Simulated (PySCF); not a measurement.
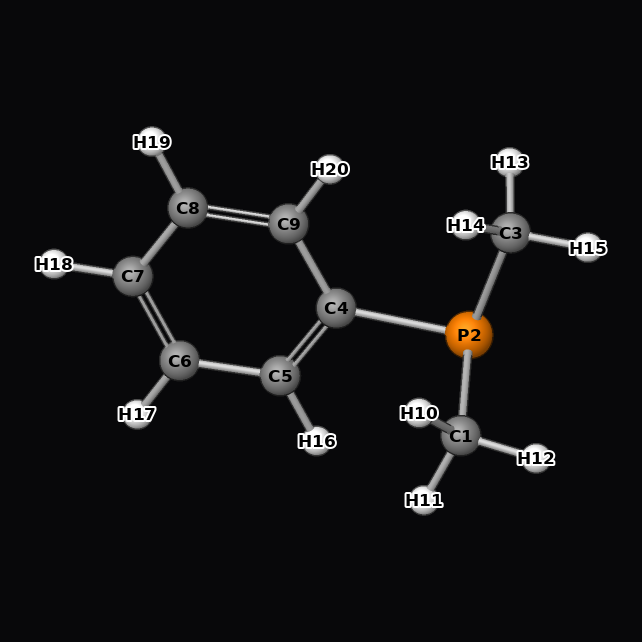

The questions are on isotropic NMR shieldings of the C atoms. Computed geometry: PBE0-D3(BJ)/def2-SVP optimisation. No frequency run is at hand to confirm it as a minimum. Method: GIAO PBE/pcSseg-1 NMR shielding, non-relativistic, gas phase (PySCF 2.14.0).

Give the isotropic NMR shieldings of the C atoms atom by atom.

| atom | σ (ppm) |
| --- | --- |
| C1 | 158.1 |
| C3 | 166.3 |
| C4 | 31.3 |
| C5 | 43.9 |
| C6 | 49.1 |
| C7 | 50.1 |
| C8 | 48.3 |
| C9 | 50.8 |

The PBE/pcSseg-1 NMR shielding run behind this (20 atoms in its input) needed 45 s of wall time on one thread of AMD EPYC 7R13, with a peak memory of 1 GiB. The host was shared with other jobs.
